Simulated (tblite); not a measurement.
## Run report: P₂H₂, frequency calculation

System: P₂H₂ (phosphanylidenephosphane).
Method: GFN2-xTB harmonic vibrations, gas phase (tblite 0.8.0).

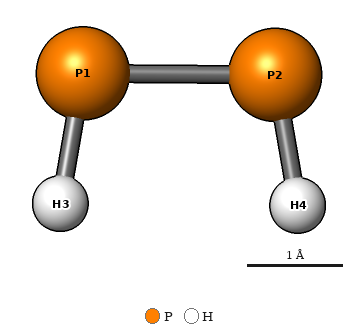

The structure as given in the input (ball-and-stick view, seen on its broad side; atoms are numbered from 1 in the order of the input). Bond lengths as drawn: H–P 1.40 Å and P–P 2.03 Å.

Input
```
{"job": {"kind": "ir", "xc": "GFN2-xTB", "basis": "xTB"}, "charge": 0, "multiplicity": 1}
P     -1.013715     0.685769     0.012319
P      1.013996     0.700548     0.007163
H     -1.241766    -0.697695    -0.028142
H      1.261953    -0.679077    -0.037049
```

The first line tells a small driver script what to run in tblite; the rest is the geometry in Å.

Run on 1 CPU thread, shared host.

Command:
```bash
OMP_NUM_THREADS=1 python <driver script> task.json out
```

The program's output
```
mode    cm-1     km/mol
  1     598.4      0.00
  2     683.5      0.04
  3     745.7      7.71
  4     803.2     11.56
  5    2183.4      3.17
  6    2218.0    292.27
ZPE 43.258  H(298)-E 54.366  G(298)-E -19.966 kJ/mol  S 249.31 J/(mol K)
```

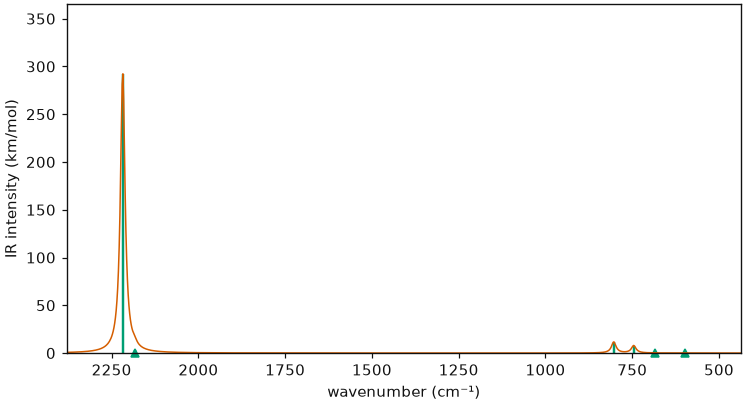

Harmonic infrared spectrum, unscaled: sticks (degenerate modes added up, dark ones marked on the axis) with a Lorentzian envelope of 16 cm⁻¹ full width, scaled to the tallest stick. 6 modes from 598 to 2218 cm⁻¹, none imaginary. The strongest line is at 2218 cm⁻¹ (292 km/mol). All modes, in cm⁻¹ (km/mol): 598 (0.0), 684 (0.0), 746 (7.7), 803 (11.6), 2183 (3.2), 2218 (292).

Summary

```csv
quantity,value
outcome,converged
total energy,−163.8630 eV
zero-point energy,10.3390 kcal/mol
peak memory,0.19 GiB
```

The GFN2-xTB harmonic vibrations run behind this (4 atoms in its input) took 0.08 s on one thread of Arm Neoverse V1. The machine was shared with other jobs, which can slow a run.
